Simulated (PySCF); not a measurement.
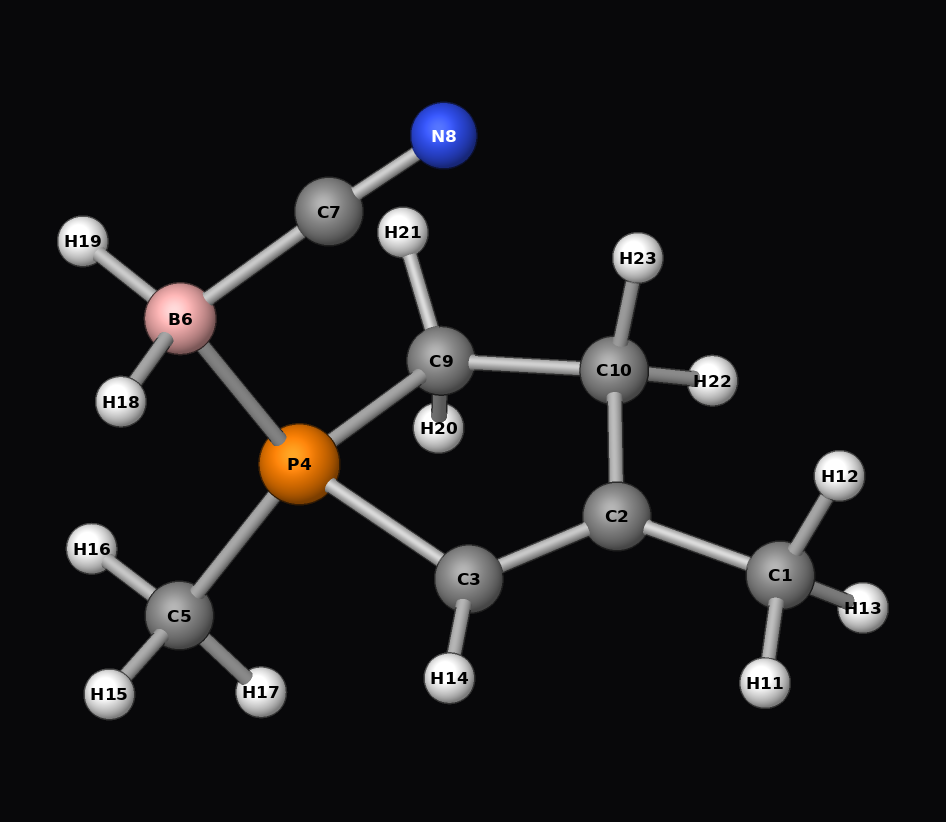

The questions are on isotropic NMR shieldings of the C atoms. The computed structure is the end point of a GFN2-xTB optimisation. No frequency run is at hand to confirm it as a minimum. Properties computed with GIAO PBE0/pcSseg-1 NMR shielding, non-relativistic, gas phase (PySCF 2.14.0).

Q: Which C atom is the most shielded (lowest chemical shift)?

A: C5 (169.4 ppm).

Q: Which C atom is the least shielded (highest chemical shift)?

A: C2 (14.0 ppm).

Q: How wide is the range of C shifts?

A: 155.4 ppm.

Give the isotropic NMR shieldings of the C atoms atom by atom.

```tsv
atom	σ (ppm)
C1	163.6
C2	14.0
C3	65.6
C5	169.4
C7	51.7
C9	156.8
C10	143.5
```

The geometry is semi-empirical. Around B, P such bond lengths and angles can be off by a tenth of an ångström or more and by several degrees, and values that hang on the shape move with them.

Time and hardware: the PBE0/pcSseg-1 NMR shielding run behind this (23 atoms in its input) took 2.6 min on one thread (processor not recorded).
